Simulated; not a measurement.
# GaPN₂H₇Cl: geometry relaxation (part 1 of 2)

GaPN₂H₇Cl, computed with RKS B3LYP/def2-SVP.

The input holds or restrains some coordinates. It belongs to a series of runs on one base structure; here: pulled along the bonds that form and break, towards end B. Figures and captions count atoms from 1; the log counts them from 0 in places.

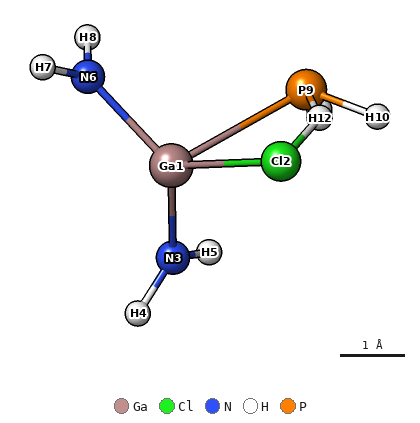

The structure as given in the input (ball-and-stick view, seen at a tilt; atoms are numbered from 1 in the order of the input). Sticks mark near contacts.

### Input
```yaml
crystal:
  periodic: [false, false, false]
  atoms:
    - { symbol: Ga, position_ang: [0.0, 0.0, 0.0] }
    - { symbol: Cl, position_ang: [0.0, 0.0, 2.59] }
    - { symbol: "N", position_ang: [1.6714, 0.0, -0.965] }
    - { symbol: H, position_ang: [2.138, -0.9179, -1.2168] }
    - { symbol: H, position_ang: [2.1227, 0.9179, -1.2432] }
    - { symbol: "N", position_ang: [-1.6714, 0.0, -0.965] }
    - { symbol: H, position_ang: [-2.3403, -0.8164, -0.8664] }
    - { symbol: H, position_ang: [-1.9204, 0.8164, -1.5936] }
    - { symbol: P, position_ang: [0.1161, 2.4551, 0.8167] }
    - { symbol: H, position_ang: [0.6765, 2.4949, 2.1208] }
    - { symbol: H, position_ang: [0.9275, 3.2117, -0.0697] }
    - { symbol: H, position_ang: [0.0692, 1.4638, 2.0875] }
basis:
  gaussian: { orbitals: def2-SVP }
hamiltonian:
  xc: b3lyp
relax:
  f_tol: 0.15
  max_steps: 25
  restrain:
    - { distance: [0, 8], at: 2.29, k: 30.0 }
    - { distance: [11, 1], at: 1.37, k: 30.0 }
    - { distance: [0, 1], at: 3.44, k: 30.0 }
    - { distance: [11, 8], at: 2.62, k: 30.0 }
output:
  orbitals: {}
```

Run on 4 threads of Intel Xeon (Granite Rapids), 32 GiB of memory available, shared host.

Launched with:
```bash
dft run input.yaml --threads 4 --pin off --max-ram 5120MiB --backend cpu --events-out ev --progress --plain --runs-dir out
```

### Log
```
The last accepted step is kept in [file] (removed where the run ends without a failure and the disk answers)
Engine: dft, x86_64-unknown-linux-gnu
Functional definition: B3LYP
  parameter a0 = 0.2
  parameter ax = 0.72
  parameter ac = 0.81
  exchange = (1 - a0 - ax)*slater_x + ax*b88_x + a0*exact_x
  correlation = (1 - ac)*vwn_rpa_c + ac*lyp_c
1387 factors; integrals over basis functions are off by at most 3.6e-4 eV
mean field evaluation 1: about -77253.7690 eV, gradient 8.3e1 eV
mean field evaluation 2: about -77164.2169 eV, gradient 1.7e2 eV
mean field evaluation 4: about -77267.2099 eV, gradient 1.5e1 eV
mean field evaluation 8: about -77267.7442 eV, gradient 5.3e-1 eV
mean field evaluation 16: about -77267.7524 eV, gradient 4.0e-4 eV
mean field -77267.75235513 eV, -2839.5375250873 hartree, gradient 4.1e-5 eV, S^2 0.000000; 0 other end points of the search recorded, 0 dependent functions left out
the calculation of the forces begins
reference -77267.75264693 eV, -2839.5375358108 hartree; 42, 42 occupied and 89, 89 virtual orbitals, 1387 factors
relax step   1: F+E_penalty+E_count = -77267.75235513 eV  Δ(F+E_penalty+E_count) = +0.000e0 eV  max|allowed force component| = 2.790e0 eV/Å  E_restraint = 27.89808749 eV  max|allowed force component, restraints' pulls added| = 2.929e1 eV/Å  Δτ_max = 0.0000 Å  (32 SCF iters, accepted)
  distance Ga 0 - P 8 = 2.5900 Å
  distance H 11 - Cl 1 = 1.5492 Å
  distance Ga 0 - Cl 1 = 2.5900 Å
  distance H 11 - P 8 = 1.6124 Å
these checks for a lower state are left out or cut short: starts, cluster_reference, orbital_swaps, neighbouring_geometries, increment
1387 factors; integrals over basis functions are off by at most 7.1e-4 eV
mean field -77268.87670216 eV, -2839.5788440785 hartree, gradient 7.9e-6 eV, S^2 0.000000; 0 other end points of the search recorded, 0 dependent functions left out
[... from here on the field's lines of each further geometry are left out, up to the last ...]
relax step   2: F+E_penalty+E_count = -77268.87670216 eV  Δ(F+E_penalty+E_count) = -1.124e0 eV  max|allowed force component| = 2.526e0 eV/Å  E_restraint = 12.48092415 eV  max|allowed force component, restraints' pulls added| = 1.823e1 eV/Å  Δτ_max = 0.1949 Å  (35 SCF iters, accepted)
relax step   3: F+E_penalty+E_count = -77269.46018525 eV  Δ(F+E_penalty+E_count) = -5.835e-1 eV  max|allowed force component| = 2.798e0 eV/Å  E_restraint = 3.76358939 eV  max|allowed force component, restraints' pulls added| = 9.327e0 eV/Å  Δτ_max = 0.1947 Å  (31 SCF iters, accepted)
relax step   4: F+E_penalty+E_count = -77270.07458387 eV  Δ(F+E_penalty+E_count) = -6.144e-1 eV  max|allowed force component| = 2.582e0 eV/Å  E_restraint = 0.25963284 eV  max|allowed force component, restraints' pulls added| = 2.234e0 eV/Å  Δτ_max = 0.1923 Å  (31 SCF iters, accepted)
relax step   5: F+E_penalty+E_count = -77270.63801275 eV  Δ(F+E_penalty+E_count) = -5.634e-1 eV  max|allowed force component| = 1.381e0 eV/Å  E_restraint = 0.03015751 eV  max|allowed force component, restraints' pulls added| = 1.127e0 eV/Å  Δτ_max = 0.1941 Å  (31 SCF iters, accepted)
relax step   6: F+E_penalty+E_count = -77270.87640043 eV  Δ(F+E_penalty+E_count) = -2.384e-1 eV  max|allowed force component| = 1.212e0 eV/Å  E_restraint = 0.02504880 eV  max|allowed force component, restraints' pulls added| = 1.202e0 eV/Å  Δτ_max = 0.1949 Å  (28 SCF iters, accepted)
relax step   7: F+E_penalty+E_count = -77271.05847256 eV  Δ(F+E_penalty+E_count) = -1.821e-1 eV  max|allowed force component| = 1.148e0 eV/Å  E_restraint = 0.02378108 eV  max|allowed force component, restraints' pulls added| = 7.713e-1 eV/Å  Δτ_max = 0.1999 Å  (29 SCF iters, accepted)
relax step   8: F+E_penalty+E_count = -77271.17607404 eV  Δ(F+E_penalty+E_count) = -1.176e-1 eV  max|allowed force component| = 1.115e0 eV/Å  E_restraint = 0.02384731 eV  max|allowed force component, restraints' pulls added| = 6.682e-1 eV/Å  Δτ_max = 0.2000 Å  (29 SCF iters, accepted)
relax step   9: F+E_penalty+E_count = -77271.25017428 eV  Δ(F+E_penalty+E_count) = -7.410e-2 eV  max|allowed force component| = 1.104e0 eV/Å  E_restraint = 0.02251990 eV  max|allowed force component, restraints' pulls added| = 2.638e-1 eV/Å  Δτ_max = 0.2000 Å  (29 SCF iters, accepted)
relax step  10: F+E_penalty+E_count = -77271.28717151 eV  Δ(F+E_penalty+E_count) = -3.700e-2 eV  max|allowed force component| = 1.148e0 eV/Å  E_restraint = 0.02346849 eV  max|allowed force component, restraints' pulls added| = 3.095e-1 eV/Å  Δτ_max = 0.2000 Å  (29 SCF iters, accepted)
relax step  11: F+E_penalty+E_count = -77271.30100947 eV  Δ(F+E_penalty+E_count) = -1.384e-2 eV  max|allowed force component| = 1.118e0 eV/Å  E_restraint = 0.02289950 eV  max|allowed force component, restraints' pulls added| = 7.265e-2 eV/Å  Δτ_max = 0.1111 Å  (29 SCF iters, accepted)
relax step  12: F+E_penalty+E_count = -77271.29893429 eV  Δ(F+E_penalty+E_count) = +2.075e-3 eV  max|allowed force component| = 1.277e0 eV/Å  E_restraint = 0.01934537 eV  max|allowed force component, restraints' pulls added| = 3.400e-1 eV/Å  Δτ_max = 0.1521 Å  (30 SCF iters, accepted)
relax step  13: F+E_penalty+E_count = -77271.30981694 eV  Δ(F+E_penalty+E_count) = -1.088e-2 eV  max|allowed force component| = 1.240e0 eV/Å  E_restraint = 0.02058243 eV  max|allowed force component, restraints' pulls added| = 2.824e-1 eV/Å  Δτ_max = 0.0977 Å  (30 SCF iters, accepted)
relax step  14: F+E_penalty+E_count = -77271.32594593 eV  Δ(F+E_penalty+E_count) = -1.613e-2 eV  max|allowed force component| = 1.231e0 eV/Å  E_restraint = 0.02153050 eV  max|allowed force component, restraints' pulls added| = 3.248e-1 eV/Å  Δτ_max = 0.1131 Å  (29 SCF iters, accepted)
relax step  15: F+E_penalty+E_count = -77271.33680880 eV  Δ(F+E_penalty+E_count) = -1.086e-2 eV  max|allowed force component| = 1.449e0 eV/Å  E_restraint = 0.01506941 eV  max|allowed force component, restraints' pulls added| = 7.921e-1 eV/Å  Δτ_max = 0.1959 Å  (29 SCF iters, accepted)
relax step  16: F+E_penalty+E_count = -77271.36416850 eV  Δ(F+E_penalty+E_count) = -2.736e-2 eV  max|allowed force component| = 1.302e0 eV/Å  E_restraint = 0.01481132 eV  max|allowed force component, restraints' pulls added| = 8.534e-1 eV/Å  Δτ_max = 0.1932 Å  (28 SCF iters, accepted)
relax step  17: F+E_penalty+E_count = -77271.42554550 eV  Δ(F+E_penalty+E_count) = -6.138e-2 eV  max|allowed force component| = 1.034e0 eV/Å  E_restraint = 0.01872481 eV  max|allowed force component, restraints' pulls added| = 1.349e-1 eV/Å  Δτ_max = 0.1996 Å  (29 SCF iters, accepted)
relax step  18: F+E_penalty+E_count = -77271.44073183 eV  Δ(F+E_penalty+E_count) = -1.519e-2 eV  max|allowed force component| = 1.016e0 eV/Å  E_restraint = 0.01811233 eV  max|allowed force component, restraints' pulls added| = 1.655e-1 eV/Å  Δτ_max = 0.1902 Å  (28 SCF iters, accepted)
relax step  19: F+E_penalty+E_count = -77271.43657503 eV  Δ(F+E_penalty+E_count) = +4.157e-3 eV  max|allowed force component| = 1.149e0 eV/Å  E_restraint = 0.01405079 eV  max|allowed force component, restraints' pulls added| = 6.119e-1 eV/Å  Δτ_max = 0.1918 Å  (27 SCF iters, rejected (line search))
relax step  20: F+E_penalty+E_count = -77271.45336718 eV  Δ(F+E_penalty+E_count) = -1.264e-2 eV  max|allowed force component| = 9.924e-1 eV/Å  E_restraint = 0.01881199 eV  max|allowed force component, restraints' pulls added| = 7.509e-2 eV/Å  Δτ_max = 0.0959 Å  (25 SCF iters, accepted)
relax step  21: F+E_penalty+E_count = -77271.45795615 eV  Δ(F+E_penalty+E_count) = -4.589e-3 eV  max|allowed force component| = 1.018e0 eV/Å  E_restraint = 0.01757830 eV  max|allowed force component, restraints' pulls added| = 1.752e-1 eV/Å  Δτ_max = 0.0978 Å  (25 SCF iters, accepted)
relax step  22: F+E_penalty+E_count = -77271.45892871 eV  Δ(F+E_penalty+E_count) = -9.726e-4 eV  max|allowed force component| = 1.079e0 eV/Å  E_restraint = 0.01551969 eV  max|allowed force component, restraints' pulls added| = 2.914e-1 eV/Å  Δτ_max = 0.1457 Å  (28 SCF iters, accepted)
relax step  23: F+E_penalty+E_count = -77271.46666809 eV  Δ(F+E_penalty+E_count) = -7.739e-3 eV  max|allowed force component| = 1.037e0 eV/Å  E_restraint = 0.01684837 eV  max|allowed force component, restraints' pulls added| = 1.781e-1 eV/Å  Δτ_max = 0.0495 Å  (25 SCF iters, accepted)
the calculation of the forces begins
reference -77271.47358525 eV, -2839.6742777718 hartree; 42, 42 occupied and 89, 89 virtual orbitals, 1382 factors
relax step  24: F+E_penalty+E_count = -77271.47328986 eV  Δ(F+E_penalty+E_count) = -6.622e-3 eV  max|allowed force component| = 1.015e0 eV/Å  E_restraint = 0.01773045 eV  max|allowed force component, restraints' pulls added| = 1.243e-1 eV/Å  Δτ_max = 0.1032 Å  (25 SCF iters, accepted)
  distance Ga 0 - P 8 = 2.3056 Å
  distance H 11 - Cl 1 = 1.3395 Å
  distance Ga 0 - Cl 1 = 3.4419 Å
  distance H 11 - P 8 = 2.6185 Å
1382 factors; integrals over basis functions are off by at most 1.2e-3 eV
mean field evaluation 192: about -77271.4733 eV, gradient 3.2e-5 eV
```

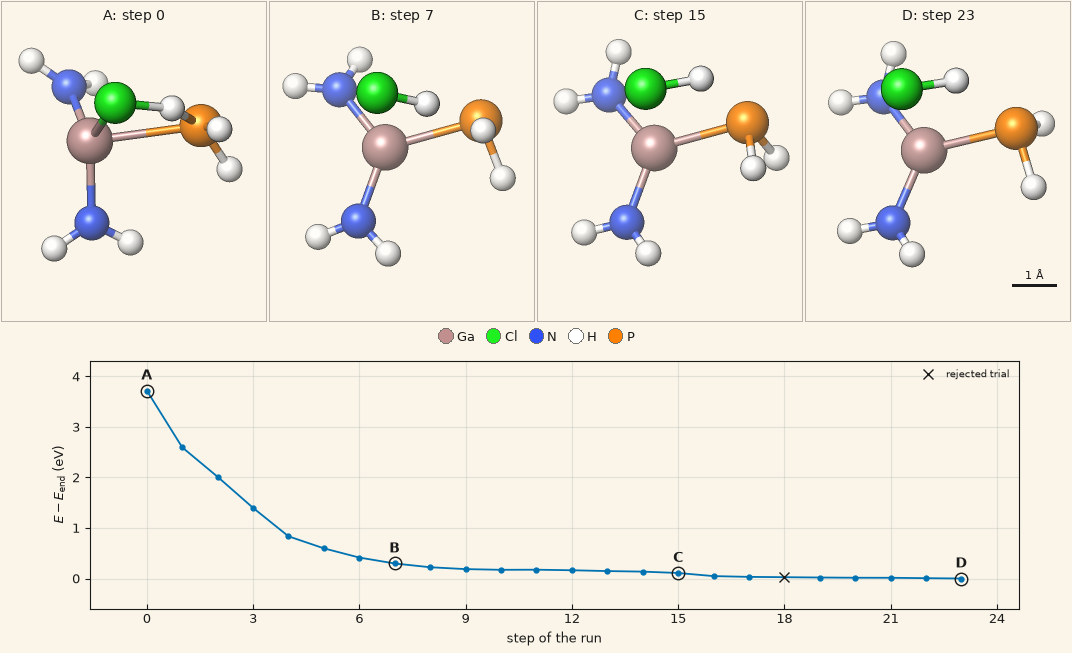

Frames of the restrained relaxation (ball-and-stick view, seen at a tilt) above the curves, on which the letters mark them (the first geometry is step 0 here and step 1 in the log).

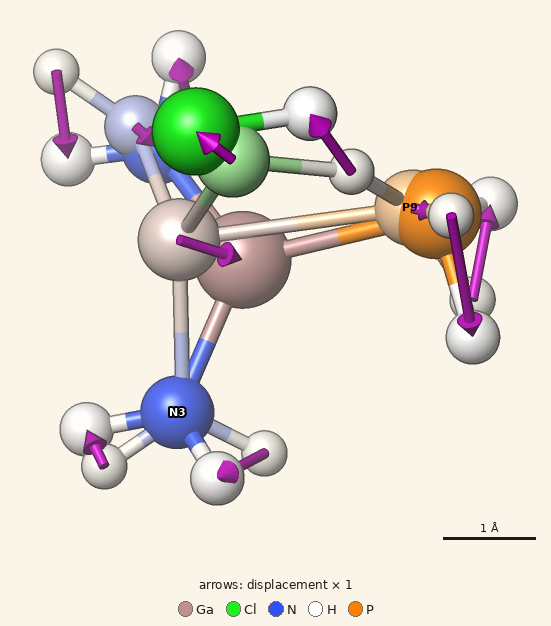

Start (faint) and end (solid) with the displacements as pink arrows, at true length (ball-and-stick view, seen at a tilt). The two geometries are laid on each other by the best rigid fit. The atom that moves furthest after the best rigid fit is H10 (1.71 Å). By element the largest moves are H 1.71 Å, Ga 0.89 Å, Cl 0.56 Å, N 0.35 Å, P 0.28 Å. Distances before and after: P9–H12 1.612 → 2.619 Å, Ga1–Cl2 2.590 → 3.442 Å, Ga1–P9 2.590 → 2.306 Å, Cl2–H12 1.549 → 1.339 Å. Bonds break: Ga1–Cl2 (2.59 → 3.44 Å), P9–H12 (1.61 → 2.62 Å). Among the angles that change: N3–Ga1–P9 96.8° → 122.2°, N6–Ga1–P9 101.3° → 119.5°, H10–P9–H11 109.4° → 95.2°. After 23 geometry steps the energy has fallen by 3.721 eV. Largest force component: 2.8 eV/Å at the start, 1 eV/Å at the end. The line search rejected the trial step at point 18 (counted from 0) and went back. (Atoms are counted from 1 in the order of the input.)

```
mean field -77271.47328986 eV, -2839.6742669166 hartree, gradient 7.2e-5 eV, S^2 0.000000; 1 other end points of the search recorded, 0 dependent functions left out
the calculation of the forces begins
reference -77271.47358525 eV, -2839.6742777718 hartree; 42, 42 occupied and 89, 89 virtual orbitals, 1382 factors
Total energy: -77271.47358525 eV, -2839.6742777718 hartree
Atom 0 at     0.165579     0.773397    -0.377411 Å, force    -0.032853    -0.371054    -0.330639 eV/Å
Atom 1 at    -0.351503    -0.335966     2.839541 Å, force    -0.091526     1.014775     0.006913 eV/Å
Atom 2 at     1.661869    -0.134787    -0.905186 Å, force     0.015889     0.011529     0.000656 eV/Å
Atom 3 at     1.630216    -1.079946    -1.274331 Å, force    -0.004381     0.000831     0.005760 eV/Å
Atom 4 at     2.582071     0.079606    -0.535984 Å, force    -0.011135    -0.005547     0.003408 eV/Å
Atom 5 at    -1.441903     0.248185    -1.081520 Å, force    -0.017004     0.006079     0.002989 eV/Å
Atom 6 at    -1.556470    -0.661636    -1.518637 Å, force    -0.002487     0.008987     0.007289 eV/Å
Atom 7 at    -2.322309     0.562302    -0.684491 Å, force     0.030109    -0.009158    -0.017483 eV/Å
Atom 8 at     0.277019     2.694039     0.893214 Å, force     0.045149     0.337661     0.264170 eV/Å
Atom 9 at     1.682836     2.887133     0.734809 Å, force    -0.024940     0.017259    -0.000565 eV/Å
Atom 10 at    -0.096468     3.595456    -0.148735 Å, force    -0.003631    -0.003602     0.018879 eV/Å
Atom 11 at    -0.441637     0.997716     2.754031 Å, force     0.096810    -1.007759     0.038622 eV/Å
Dipole moment:     0.028520    -0.050073    -0.064848 e Å
```

### Trajectory as extended XYZ (Å, eV, eV/Å), 18 of the 24 frames kept, from step=1 to step=24
```
12
Properties=species:S:1:pos:R:3:forces:R:3 step=1 energy=-77267.75236
Ga    0.0000    0.0000    0.0000    0.4584   2.7899  -1.7862
Cl    0.0000    0.0000    2.5900   -0.3396  -0.2128  -0.0886
N     1.6714    0.0000   -0.9650   -0.2627  -1.1720   0.1783
H     2.1380   -0.9179   -1.2168   -0.4191   1.8895   0.1055
H     2.1227    0.9179   -1.2432   -0.5122  -1.7788   0.7286
N    -1.6714    0.0000   -0.9650    0.0879  -1.1795   0.7063
H    -2.3403   -0.8164   -0.8664    0.8337   1.7692  -0.4989
H    -1.9204    0.8164   -1.5936    0.3087  -1.5456   1.1724
P     0.1161    2.4551    0.8167   -2.5366   1.3127  -2.6306
H     0.6765    2.4949    2.1208    1.1874   0.6376   0.3050
H     0.9275    3.2117   -0.0697    0.8405  -0.0888   0.6010
H     0.0692    1.4638    2.0875    0.3535  -2.4214   1.2071
12
Properties=species:S:1:pos:R:3:forces:R:3 step=2 energy=-77268.87670
Ga    0.0057    0.0946   -0.1364    0.3764   2.5260  -0.9328
Cl   -0.0035   -0.0028    2.7528   -0.2078   0.7302  -0.5569
N     1.6763   -0.0054   -0.9703   -0.1000  -0.9774  -0.0188
H     2.1368   -0.9070   -1.2172   -0.1758   1.3287  -0.0991
H     2.1216    0.9039   -1.2381   -0.2220  -1.3990   0.5870
N    -1.6753   -0.0050   -0.9668    0.0484  -0.9125   0.3852
H    -2.3359   -0.8058   -0.8694    0.5472   1.2505  -0.4537
H    -1.9206    0.8040   -1.5857    0.0552  -1.2090   0.9009
P     0.0946    2.4910    0.6801   -2.4955  -0.4104   1.0493
H     0.6741    2.4994    2.0917    0.2136   0.3004  -1.4762
H     0.9480    3.2230   -0.0796    1.7464   0.6535  -0.4408
H     0.0675    1.3355    2.2342    0.2139  -1.8810   1.0558
12
Properties=species:S:1:pos:R:3:forces:R:3 step=4 energy=-77270.07458
Ga    0.0185    0.3581   -0.3510    0.0879   0.3225  -0.1628
Cl   -0.0170   -0.0804    3.0030   -0.0553   0.0866  -0.1414
N     1.6836   -0.0230   -0.9757   -0.2288  -0.0605   0.1113
H     2.1332   -0.8918   -1.2355    0.1004   0.1574  -0.2892
H     2.1488    0.8553   -1.2163    0.4373  -0.5936   0.1949
N    -1.6683   -0.0173   -0.9680    0.4240  -0.0598   0.1201
H    -2.3170   -0.7903   -0.8804    0.0666   0.1329  -0.2181
H    -1.9480    0.7685   -1.5609   -0.4855  -0.4387   0.2593
P    -0.0213    2.5534    0.4682   -0.7530   0.6773   2.5817
H     0.6423    2.5043    1.9374   -0.7257  -0.0250  -2.2337
H     1.0396    3.2292   -0.1005    1.1029   0.1994  -0.4367
H     0.0949    1.1595    2.5751    0.0292  -0.3984   0.2146
```

The B3LYP/def2-SVP relaxation behind this (12 atoms in its input) took 36 s of wall time on 4 threads of Intel Xeon 6975P-C (Granite Rapids). The machine was shared with other jobs. The program was a development build.
